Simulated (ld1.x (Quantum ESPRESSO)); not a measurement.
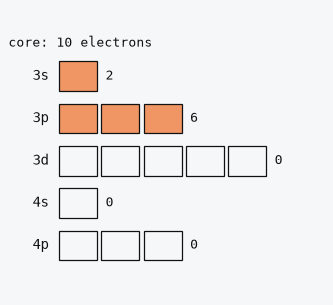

**Figure 1.** The valence shells of the reference configuration: a box for each of the 2l + 1 orbitals, shaded by the share of the shell that is filled, with the electron count at the right.

**K: pseudopotential generation (part 1 of 2)**

System: potassium (K, Z = 19), core [Ne], reference valence 3s2 3p6 3d0 4s0 4p0 (an ion of charge +1), valence charge 9.
Method: ultrasoft potential, revPBE, scalar-relativistic, made with ld1.x (Quantum ESPRESSO) 7.5.

### The input
```
 &input
   title='K', zed=19., rel=1, dft='REVPBE', iswitch=3,
   config='[Ar] 3d0 4s0 4p0',
   nld=3, rlderiv=4.60, eminld=-5.0, emaxld=5.0, deld=0.02
 /
 &inputp
   pseudotype=3, tm=.true., lloc=-2, rcloc=2.20,
   nlcc=.true., new_core_ps=.true., rcore=1.25,
   file_pseudopw='K.UPF', file_wfcaegen='ae.wfc', file_wfcncgen='nc.wfc', file_beta='beta', file_chi='chi', file_wfcusgen='us.wfc'
 /
6
3S  1  0   2.00   0.00  2.40  2.65  0.0
4S  2  0   0.00   0.00  2.40  2.65  0.0
3P  2  1   6.00   0.00  2.50  2.70  0.0
4P  3  1   0.00   0.00  2.50  2.70  0.0
3D  3  2   0.00   0.00  4.00  4.25  0.0
3D  3  2   0.00   2.80  4.00  4.25  0.0
 &test
   configts(1)='3s2 3p6 3d0 4s0 4p0'
 /
```

### Input of the test run
```
 &input
   title='K', zed=19., rel=1, dft='REVPBE', iswitch=2,
   config='[Ar] 3d0 4s0 4p0'
 /
 &test
   file_pseudo='K.UPF', nconf=8,
   configts(1)='3s2 3p6 3d0 4s0 4p0',
   configts(2)='3s2 3p6 3d0 4s1 4p0',
   configts(3)='3s2 3p6 3d0 4s0.5 4p0',
   configts(4)='3s2 3p6 3d0 4s0 4p1',
   configts(5)='3s2 3p6 3d1 4s0 4p0',
   configts(6)='3s2 3p5 3d0 4s1 4p0',
   configts(7)='3s2 3p6 3d0.5 4s0.5 4p0',
   configts(8)='3s1 3p6 3d0 4s1 4p0'
 /
```

Hardware: 1 CPU thread, shared host.

Launched with:
```bash
ld1.x < K.in > K.out
```

### Output
```
     Program LD1 v.7.5
     --------------------------- All-electron run ----------------------------

     K
     scalar relativistic calculation

     atomic number is 19.00
     dft =REVPBE   lsd =0 sic =0 latt =0  beta=0.20 tr2=1.0E-14
     Exchange-correlation= REVPBE
                           (   1   4   4   4   0   0   0)
     mesh =1165 r(mesh) = 100.03909 a.u. xmin = -7.00 dx = 0.01250
     1 Ry =  13.60569312 eV, c = 137.03599908

     n l     nl                  e(Ry)          e(Ha)          e(eV)
     1 0     1S 1( 2.00)      -259.3686      -129.6843     -3528.8900
     2 0     2S 1( 2.00)       -26.4335       -13.2167      -359.6460
     2 1     2P 1( 6.00)       -21.0356       -10.5178      -286.2038
     3 0     3S 1( 2.00)        -3.0465        -1.5232       -41.4497
     3 1     3P 1( 6.00)        -1.8265        -0.9133       -24.8511
     3 2     3D 1( 0.00)        -0.2801        -0.1401        -3.8110
     4 0     4S 1( 0.00)        -0.4631        -0.2316        -6.3010
     4 1     4P 1( 0.00)        -0.2848        -0.1424        -3.8755

     final scf error:  9.4E-15 reached in  24 iterations

     Etot =   -1204.097612 Ry,    -602.048806 Ha,  -16382.582595 eV

     Ekin =    1211.334499 Ry,     605.667250 Ha,   16481.045467 eV
     Encl =   -2857.265567 Ry,   -1428.632783 Ha,  -38875.078471 eV
     Eh   =     508.581312 Ry,     254.290656 Ha,    6919.601265 eV
     Exc  =     -66.747857 Ry,     -33.373928 Ha,    -908.150856 eV

     normalization and overlap integrals

     s(1S/1S) =  1.000000  <r> =   0.0810  <r2> =    0.0088  r(max) =   0.0533
     s(2S/2S) =  1.000000  <r> =   0.3874  <r2> =    0.1779  r(max) =   0.3184
     s(2P/2P) =  1.000000  <r> =   0.3504  <r2> =    0.1523  r(max) =   0.2640
     s(3S/3S) =  1.000000  <r> =   1.2667  <r2> =    1.8563  r(max) =   1.0839
     s(3P/3P) =  1.000000  <r> =   1.4259  <r2> =    2.4108  r(max) =   1.1538
     s(3D/3D) =  1.000000  <r> =   3.0931  <r2> =   12.7292  r(max) =   1.7648
     s(4S/4S) =  1.000000  <r> =   4.0792  <r2> =   18.8905  r(max) =   3.5540
     s(4P/4P) =  1.000000  <r> =   5.1603  <r2> =   30.5476  r(max) =   4.3408

     ------------------------ End of All-electron run ------------------------

     --------------------- Generating US pseudopotential ---------------------

      Generating local potential from pseudized AE potential:
      Matching radius rcloc =   2.2000
      Enforcing V''(0)=0 (lloc=-2)

      Local pseudo, rcloc= 2.183 Estimated cut-off energy=     6.66 Ry

      Computing core charge for nlcc:

       r > 1.26 : true rho core
      Core charge pseudized with two Bessel functions
      Integrated core pseudo-charge :   0.33

      Wfc   3S  rcut= 2.412  Using Troullier-Martins method
      Wfc-us  3S rcutus= 2.666  Estimated cut-off energy=     8.00 Ry

      Wfc   4S  rcut= 2.412  Using Troullier-Martins method
      Wfc-us  4S rcutus= 2.666  Estimated cut-off energy=    16.60 Ry

      Wfc   3P  rcut= 2.473  Using Troullier-Martins method
      Wfc-us  3P rcutus= 2.733  Estimated cut-off energy=    11.48 Ry

      Wfc   4P  rcut= 2.473  Using Troullier-Martins method
      Wfc-us  4P rcutus= 2.733  Estimated cut-off energy=    21.95 Ry

      Wfc   3D  rcut= 3.977  Using Troullier-Martins method
      Wfc-us  3D rcutus= 4.287  Estimated cut-off energy=     6.28 Ry

      Wfc   3D  rcut= 3.977  Using Troullier-Martins method
      Wfc-us  3D rcutus= 4.287  Estimated cut-off energy=     6.14 Ry

       Warning: n=1, l=0 expected 0 nodes, found 1
       Setting wfc to zero for this iteration
       (This warning will only be printed once per wavefunction)

     ------------------- End of pseudopotential generation -------------------

     --------------------------- All-electron run ----------------------------

     K
     scalar relativistic calculation

     atomic number is 19.00
     dft =REVPBE   lsd =0 sic =0 latt =0  beta=0.20 tr2=1.0E-14
     Exchange-correlation= REVPBE
                           (   1   4   4   4   0   0   0)
     mesh =1165 r(mesh) = 100.03909 a.u. xmin = -7.00 dx = 0.01250
     1 Ry =  13.60569312 eV, c = 137.03599908

     n l     nl                  e(Ry)          e(Ha)          e(eV)
     1 0     1S 1( 2.00)      -259.3686      -129.6843     -3528.8900
     2 0     2S 1( 2.00)       -26.4335       -13.2167      -359.6460
     2 1     2P 1( 6.00)       -21.0356       -10.5178      -286.2038
     3 0     3S 1( 2.00)        -3.0465        -1.5232       -41.4497
     3 1     3P 1( 6.00)        -1.8265        -0.9133       -24.8511
     3 2     3D 1( 0.00)        -0.2801        -0.1401        -3.8110
     4 0     4S 1( 0.00)        -0.4631        -0.2316        -6.3010
     4 1     4P 1( 0.00)        -0.2848        -0.1424        -3.8755

     final scf error:  9.4E-15 reached in  24 iterations

     Etot =   -1204.097612 Ry,    -602.048806 Ha,  -16382.582595 eV

     Ekin =    1211.334499 Ry,     605.667250 Ha,   16481.045467 eV
     Encl =   -2857.265567 Ry,   -1428.632783 Ha,  -38875.078471 eV
     Eh   =     508.581312 Ry,     254.290656 Ha,    6919.601265 eV
     Exc  =     -66.747857 Ry,     -33.373928 Ha,    -908.150856 eV

     normalization and overlap integrals

     s(1S/1S) =  1.000000  <r> =   0.0810  <r2> =    0.0088  r(max) =   0.0533
     s(2S/2S) =  1.000000  <r> =   0.3874  <r2> =    0.1779  r(max) =   0.3184
     s(2P/2P) =  1.000000  <r> =   0.3504  <r2> =    0.1523  r(max) =   0.2640
     s(3S/3S) =  1.000000  <r> =   1.2667  <r2> =    1.8563  r(max) =   1.0839
     s(3P/3P) =  1.000000  <r> =   1.4259  <r2> =    2.4108  r(max) =   1.1538
     s(3D/3D) =  1.000000  <r> =   3.0931  <r2> =   12.7292  r(max) =   1.7648
     s(4S/4S) =  1.000000  <r> =   4.0792  <r2> =   18.8905  r(max) =   3.5540
     s(4P/4P) =  1.000000  <r> =   5.1603  <r2> =   30.5476  r(max) =   4.3408

     ------------------------ End of All-electron run ------------------------

     Computing logarithmic derivative in   4.59207

       Warning: n=2, l=1 expected 0 nodes, found 1
       Setting wfc to zero for this iteration
       (This warning will only be printed once per wavefunction)

     Computing logarithmic derivative in   4.59207
     Computing the partial wave expansion
     R is outside the sphere for l=    0 j= 0.00
     R is outside the sphere for l=    0 j= 0.00
     R is outside the sphere for l=    1 j= 0.00
     R is outside the sphere for l=    1 j= 0.00
     R is outside the sphere for l=    2 j= 0.00
     R is outside the sphere for l=    2 j= 0.00

     ---------------------- Testing the pseudopotential ----------------------

     K
     scalar relativistic calculation

     atomic number is 19.00   valence charge is  9.00
     dft =REVPBE   lsd =0 sic =0 latt =0  beta=0.20 tr2=1.0E-14
     mesh =1165 r(mesh) = 100.03909 xmin = -7.00 dx = 0.01250

     n l     nl             e AE (Ry)        e PS (Ry)    De AE-PS (Ry)
     1 0     3S   1( 2.00)       -3.04650       -2.70901       -0.33749  !
     2 1     3P   1( 6.00)       -1.82652       -1.54050       -0.28602  !
     3 2     3D   1( 0.00)       -0.28010       -0.18937       -0.09074  !
     2 0     4S   1( 0.00)       -0.46311       -0.33132       -0.13179  !
     3 1     4P   1( 0.00)       -0.28485       -0.22289       -0.06196  !

     eps = 9.1E-15  iter =  9

     Etot =   -1204.097612 Ry,    -602.048806 Ha,  -16382.582595 eV
     Etotps =   -54.041118 Ry,     -27.020559 Ha,    -735.266869 eV

     Ekin =       7.825808 Ry,       3.912904 Ha,     106.475537 eV
     Encl =     -92.950841 Ry,     -46.475421 Ha,   -1264.660619 eV
     Ehrt =      41.374564 Ry,      20.687282 Ha,     562.929626 eV
     Ecxc =      -8.798061 Ry,      -4.399031 Ha,    -119.703724 eV
     (Ecc =      -0.287706 Ry,      -0.143853 Ha,      -3.914434 eV)
     Epseu=      -1.492588 Ry,      -0.746294 Ha,     -20.307689 eV

     ---------------------- End of pseudopotential test ----------------------
```

### Output of the test run (extracts)
```
     ---------------------- Testing the pseudopotential ----------------------

     K
     scalar relativistic calculation

     atomic number is 19.00   valence charge is  9.00
     dft =REVPBE   lsd =0 sic =0 latt =0  beta=0.20 tr2=1.0E-14
     mesh =1165 r(mesh) = 100.03909 xmin = -7.00 dx = 0.01250

     n l     nl             e AE (Ry)        e PS (Ry)    De AE-PS (Ry)
     1 0     3S   1( 2.00)       -3.04650       -2.70901       -0.33749  !
     2 1     3P   1( 6.00)       -1.82652       -1.54050       -0.28602  !
     3 2     3D   1( 0.00)       -0.28010       -0.18937       -0.09074  !
     2 0     4S   1( 0.00)       -0.46311       -0.33132       -0.13179  !
     3 1     4P   1( 0.00)       -0.28485       -0.22289       -0.06196  !

     eps = 9.1E-15  iter =  9

     Etot =   -1204.097612 Ry,    -602.048806 Ha,  -16382.582594 eV
     Etotps =   -54.041118 Ry,     -27.020559 Ha,    -735.266869 eV

     Ekin =       7.825808 Ry,       3.912904 Ha,     106.475537 eV
     Encl =     -92.950841 Ry,     -46.475421 Ha,   -1264.660619 eV
     Ehrt =      41.374564 Ry,      20.687282 Ha,     562.929626 eV
     Ecxc =      -8.798061 Ry,      -4.399031 Ha,    -119.703724 eV
     (Ecc =      -0.287706 Ry,      -0.143853 Ha,      -3.914434 eV)
     Epseu=      -1.492588 Ry,      -0.746294 Ha,     -20.307689 eV

     ---------------------- End of pseudopotential test ----------------------

     ---------------------- Testing the pseudopotential ----------------------

     K
     scalar relativistic calculation

     atomic number is 19.00   valence charge is  9.00
     dft =REVPBE   lsd =0 sic =0 latt =0  beta=0.20 tr2=1.0E-14
     mesh =1165 r(mesh) = 100.03909 xmin = -7.00 dx = 0.01250

     n l     nl             e AE (Ry)        e PS (Ry)    De AE-PS (Ry)
     1 0     3S   1( 2.00)       -2.60192       -2.36616       -0.23576  !
     2 1     3P   1( 6.00)       -1.38457       -1.19816       -0.18641  !
     3 2     3D   1( 0.00)        0.00000        0.00000        0.00000
     2 0     4S   1( 1.00)       -0.16722       -0.13722       -0.03000  !
     3 1     4P   1( 0.00)       -0.06002       -0.07102        0.01100  !

     eps = 6.4E-15  iter = 17

     Etot =   -1204.410916 Ry,    -602.205458 Ha,  -16386.845322 eV
     Etotps =   -54.284757 Ry,     -27.142379 Ha,    -738.581750 eV
     dEtot_ae =      -0.313305 Ry
     dEtot_ps =      -0.243639 Ry,   Delta E=      -0.069665 Ry

     Ekin =       7.929849 Ry,       3.964924 Ha,     107.891086 eV
     Encl =     -96.021961 Ry,     -48.010980 Ha,   -1306.445329 eV
     Ehrt =      44.259819 Ry,      22.129910 Ha,     602.185516 eV
     Ecxc =      -8.948068 Ry,      -4.474034 Ha,    -121.744672 eV
     (Ecc =      -0.287706 Ry,      -0.143853 Ha,      -3.914434 eV)
     Epseu=      -1.504396 Ry,      -0.752198 Ha,     -20.468352 eV

     ---------------------- End of pseudopotential test ----------------------

     ---------------------- Testing the pseudopotential ----------------------

     K
     scalar relativistic calculation

     atomic number is 19.00   valence charge is  9.00
     dft =REVPBE   lsd =0 sic =0 latt =0  beta=0.20 tr2=1.0E-14
     mesh =1165 r(mesh) = 100.03909 xmin = -7.00 dx = 0.01250

     n l     nl             e AE (Ry)        e PS (Ry)    De AE-PS (Ry)
     1 0     3S   1( 2.00)       -2.80637       -2.52593       -0.28044  !
     2 1     3P   1( 6.00)       -1.58824       -1.35782       -0.23042  !
     3 2     3D   1( 0.00)       -0.10927       -0.09788       -0.01139  !
     2 0     4S   1( 0.50)       -0.30832       -0.24375       -0.06457  !
     3 1     4P   1( 0.00)       -0.17377       -0.16401       -0.00976  !

     eps = 7.9E-15  iter = 18

     Etot =   -1204.292758 Ry,    -602.146379 Ha,  -16385.237694 eV
     Etotps =   -54.189513 Ry,     -27.094757 Ha,    -737.285888 eV
     dEtot_ae =      -0.195146 Ry
     dEtot_ps =      -0.148395 Ry,   Delta E=      -0.046751 Ry

     Ekin =       7.888386 Ry,       3.944193 Ha,     107.326960 eV
     Encl =     -94.590116 Ry,     -47.295058 Ha,   -1286.964090 eV
     Ehrt =      42.879610 Ry,      21.439805 Ha,     583.406821 eV
     Ecxc =      -8.868321 Ry,      -4.434160 Ha,    -120.659649 eV
     (Ecc =      -0.287706 Ry,      -0.143853 Ha,      -3.914434 eV)
     Epseu=      -1.499073 Ry,      -0.749537 Ha,     -20.395930 eV

     ---------------------- End of pseudopotential test ----------------------

     ---------------------- Testing the pseudopotential ----------------------

     K
     scalar relativistic calculation

     atomic number is 19.00   valence charge is  9.00
     dft =REVPBE   lsd =0 sic =0 latt =0  beta=0.20 tr2=1.0E-14
     mesh =1165 r(mesh) = 100.03909 xmin = -7.00 dx = 0.01250

     n l     nl             e AE (Ry)        e PS (Ry)    De AE-PS (Ry)
     1 0     3S   1( 2.00)       -2.70958       -2.42910       -0.28049  !
     2 1     3P   1( 6.00)       -1.49070       -1.26095       -0.22975  !
     3 2     3D   1( 0.00)       -0.03295       -0.03356        0.00060
     2 0     4S   1( 0.00)       -0.21450       -0.16030       -0.05419  !
     3 1     4P   1( 1.00)       -0.10214       -0.09478       -0.00735  !

     eps = 8.9E-15  iter = 21

     Etot =   -1204.301096 Ry,    -602.150548 Ha,  -16385.351143 eV
     Etotps =   -54.219037 Ry,     -27.109519 Ha,    -737.687580 eV
     dEtot_ae =      -0.203485 Ry
     dEtot_ps =      -0.177919 Ry,   Delta E=      -0.025566 Ry

     Ekin =       7.933030 Ry,       3.966515 Ha,     107.934366 eV
     Encl =     -95.463392 Ry,     -47.731696 Ha,   -1298.845612 eV
     Ehrt =      43.727885 Ry,      21.863943 Ha,     594.948187 eV
     Ecxc =      -8.921158 Ry,      -4.460579 Ha,    -121.378535 eV
     (Ecc =      -0.287706 Ry,      -0.143853 Ha,      -3.914434 eV)
     Epseu=      -1.495402 Ry,      -0.747701 Ha,     -20.345987 eV

     ---------------------- End of pseudopotential test ----------------------

     ---------------------- Testing the pseudopotential ----------------------

     K
     scalar relativistic calculation

     atomic number is 19.00   valence charge is  9.00
     dft =REVPBE   lsd =0 sic =0 latt =0  beta=0.20 tr2=1.0E-14
     mesh =1165 r(mesh) = 100.03909 xmin = -7.00 dx = 0.01250

     n l     nl             e AE (Ry)        e PS (Ry)    De AE-PS (Ry)
     1 0     3S   1( 2.00)       -2.71490       -2.46114       -0.25377  !
     2 1     3P   1( 6.00)       -1.49797       -1.29367       -0.20430  !
     3 2     3D   1( 1.00)       -0.04717       -0.05189        0.00472
     2 0     4S   1( 0.00)       -0.22443       -0.17290       -0.05153  !
     3 1     4P   1( 0.00)       -0.11027       -0.10736       -0.00291

     eps = 4.9E-15  iter = 33

     Etot =   -1204.234351 Ry,    -602.117175 Ha,  -16384.443025 eV
     Etotps =   -54.160352 Ry,     -27.080176 Ha,    -736.889123 eV
     dEtot_ae =      -0.136739 Ry
     dEtot_ps =      -0.119233 Ry,   Delta E=      -0.017506 Ry

     Ekin =       7.938742 Ry,       3.969371 Ha,     108.012083 eV
     Encl =     -95.180982 Ry,     -47.590491 Ha,   -1295.003227 eV
     Ehrt =      43.450462 Ry,      21.725231 Ha,     591.173649 eV
     Ecxc =      -8.911819 Ry,      -4.455910 Ha,    -121.251475 eV
     (Ecc =      -0.287706 Ry,      -0.143853 Ha,      -3.914434 eV)
     Epseu=      -1.456754 Ry,      -0.728377 Ha,     -19.820153 eV

     ---------------------- End of pseudopotential test ----------------------

     ---------------------- Testing the pseudopotential ----------------------

     K
     scalar relativistic calculation

     atomic number is 19.00   valence charge is  9.00
     dft =REVPBE   lsd =0 sic =0 latt =0  beta=0.20 tr2=1.0E-14
     mesh =1165 r(mesh) = 100.03909 xmin = -7.00 dx = 0.01250

     n l     nl             e AE (Ry)        e PS (Ry)    De AE-PS (Ry)
     1 0     3S   1( 2.00)       -3.56367       -3.46333       -0.10034  !
     2 1     3P   1( 5.00)       -2.30872       -2.21867       -0.09005  !
     3 2     3D   1( 0.00)       -0.59460       -0.51040       -0.08420  !
     2 0     4S   1( 1.00)       -0.62551       -0.49700       -0.12851  !
     3 1     4P   1( 0.00)       -0.42119       -0.36924       -0.05195  !

     eps = 1.7E-15  iter = 16

     Etot =   -1202.577867 Ry,    -601.288933 Ha,  -16361.905409 eV
     Etotps =   -52.587421 Ry,     -26.293711 Ha,    -715.488319 eV
     dEtot_ae =       1.519745 Ry
     dEtot_ps =       1.453697 Ry,   Delta E=       0.066049 Ry

     Ekin =       6.749738 Ry,       3.374869 Ha,      91.834859 eV
     Encl =     -86.320699 Ry,     -43.160350 Ha,   -1174.452944 eV
     Ehrt =      35.787729 Ry,      17.893865 Ha,     486.916865 eV
     Ecxc =      -7.858476 Ry,      -3.929238 Ha,    -106.920013 eV
     (Ecc =      -0.287706 Ry,      -0.143853 Ha,      -3.914434 eV)
     Epseu=      -0.945713 Ry,      -0.472857 Ha,     -12.867085 eV

     ---------------------- End of pseudopotential test ----------------------

     ---------------------- Testing the pseudopotential ----------------------

     K
     scalar relativistic calculation

     atomic number is 19.00   valence charge is  9.00
     dft =REVPBE   lsd =0 sic =0 latt =0  beta=0.20 tr2=1.0E-14
     mesh =1165 r(mesh) = 100.03909 xmin = -7.00 dx = 0.01250

     n l     nl             e AE (Ry)        e PS (Ry)    De AE-PS (Ry)
     1 0     3S   1( 2.00)       -2.67791       -2.47000       -0.20790  !
     2 1     3P   1( 6.00)       -1.46051       -1.30208       -0.15843  !
     3 2     3D   1( 0.50)       -0.02782       -0.02878        0.00096
     2 0     4S   1( 0.50)       -0.20766       -0.19599       -0.01167  !
     3 1     4P   1( 0.00)       -0.09192       -0.11819        0.02627  !

     eps = 8.2E-15  iter = 61

     Etot =   -1204.323430 Ry,    -602.161715 Ha,  -16385.655015 eV
     Etotps =   -54.208697 Ry,     -27.104349 Ha,    -737.546900 eV
     dEtot_ae =      -0.225819 Ry
     dEtot_ps =      -0.167579 Ry,   Delta E=      -0.058240 Ry

     Ekin =       7.909091 Ry,       3.954545 Ha,     107.608663 eV
     Encl =     -95.093617 Ry,     -47.546808 Ha,   -1293.814565 eV
     Ehrt =      43.362404 Ry,      21.681202 Ha,     589.975564 eV
     Ecxc =      -8.895111 Ry,      -4.447556 Ha,    -121.024156 eV
     (Ecc =      -0.287706 Ry,      -0.143853 Ha,      -3.914434 eV)
     Epseu=      -1.491464 Ry,      -0.745732 Ha,     -20.292406 eV

     ---------------------- End of pseudopotential test ----------------------

     ---------------------- Testing the pseudopotential ----------------------

     K
     scalar relativistic calculation

     atomic number is 19.00   valence charge is  9.00
     dft =REVPBE   lsd =0 sic =0 latt =0  beta=0.20 tr2=1.0E-14
     mesh =1165 r(mesh) = 100.03909 xmin = -7.00 dx = 0.01250

     n l     nl             e AE (Ry)        e PS (Ry)    De AE-PS (Ry)
     1 0     3S   1( 1.00)       -3.60373       -3.56449       -0.03923  !
     2 1     3P   1( 6.00)       -2.34508       -2.29532       -0.04976  !
     3 2     3D   1( 0.00)       -0.61826       -0.53377       -0.08449  !
     2 0     4S   1( 1.00)       -0.62860       -0.49729       -0.13131  !
     3 1     4P   1( 0.00)       -0.42236       -0.36939       -0.05297  !

     eps = 2.3E-15  iter = 16

     Etot =   -1201.321048 Ry,    -600.660524 Ha,  -16344.805516 eV
     Etotps =   -51.330333 Ry,     -25.665166 Ha,    -698.384753 eV
     dEtot_ae =       2.776564 Ry
     dEtot_ps =       2.710786 Ry,   Delta E=       0.065779 Ry

     Ekin =       6.416156 Ry,       3.208078 Ha,      87.296247 eV
     Encl =     -85.601724 Ry,     -42.800862 Ha,   -1164.670788 eV
     Ehrt =      35.193855 Ry,      17.596928 Ha,     478.836791 eV
     Ecxc =      -7.739669 Ry,      -3.869835 Ha,    -105.303567 eV
     (Ecc =      -0.287706 Ry,      -0.143853 Ha,      -3.914434 eV)
     Epseu=       0.401050 Ry,       0.200525 Ha,       5.456563 eV

     ---------------------- End of pseudopotential test ----------------------
```

(Continued in part 2.) Outcome of the run: generated; the Bessel test doesn't meet the 3p level; the pseudo-atom misses its reference levels by up to 4.59 eV (3s); ld1.x warns of wrong node counts.

Time and hardware: the calculation behind this took 2.6 s on one thread (processor not recorded).
